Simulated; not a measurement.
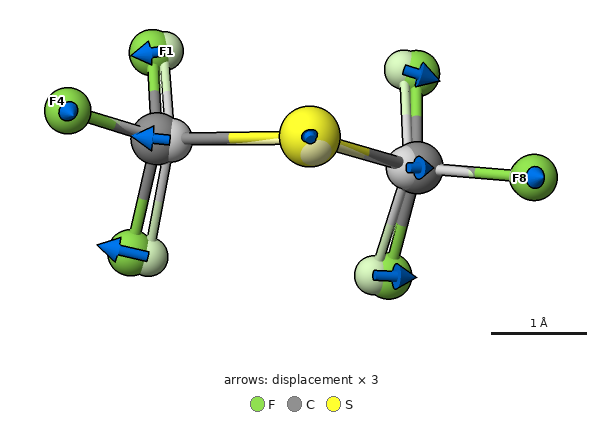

This is a relaxation of C$_{2}$SF$_{6}$ (coarse preliminary run). The starting structure is drawn faded, the final one solid; blue arrows show the displacements, 3 times their true length. The two geometries are superimposed by the best rigid fit.

The picture is a ball-and-stick view, seen at a tilt.

The start comes from a force field.

All numbers below come from RKS PBE-D4/def2-SVP.

Input file:
```yaml
crystal:
  periodic: [false, false, false]
  atoms:
    - {symbol: F, position_ang: [1.437200, -0.660900, 0.916000]}
    - {symbol: C, position_ang: [1.100900, -0.499400, -0.412200]}
    - {symbol: F, position_ang: [0.390100, -1.600000, -0.800300]}
    - {symbol: F, position_ang: [2.365400, -0.525000, -1.070700]}
    - {symbol: S, position_ang: [0.244800, 0.980300, -0.807200]}
    - {symbol: C, position_ang: [-1.086500, 0.633400, 0.297600]}
    - {symbol: F, position_ang: [-1.668500, -0.549500, 0.006700]}
    - {symbol: F, position_ang: [-2.002000, 1.595700, 0.218700]}
    - {symbol: F, position_ang: [-0.693000, 0.579100, 1.634100]}
basis:
  gaussian: {orbitals: def2-SVP}
hamiltonian: {xc: pbe, dispersion: d4}
relax: {f_tol: 0.03, max_steps: 200}
```

Command:
```bash
dft run in.yaml --threads 2 --pin off --events-out ev --progress --plain --max-ram 32768MiB --backend cpu
```

**What happened in the run?**

The energy falls by 0.471 eV in 4 geometry steps. The largest force component goes from 3.1 to 0.017 eV/Å. The atom that moves furthest after the best rigid fit is F3 (0.19 Å). Largest moves by element: F 0.19 Å, C 0.14 Å, S 0.06 Å. Among the contacts that change: C2–S5 1.755 → 1.845 Å, C2–F4 1.426 → 1.343 Å, S5–C6 1.764 → 1.845 Å, C6–F9 1.394 → 1.341 Å. Bond angles that change, for instance: F1–C2–F4 103.1° → 109.1°, C2–S5–C6 93.5° → 98.9°, F4–C2–S5 110.1° → 105.9°. The run took roughly 26 core-seconds on a shared host.

Hardware: 2 threads of AMD EPYC 7R13. The machine was shared with other jobs. The program was a development build.
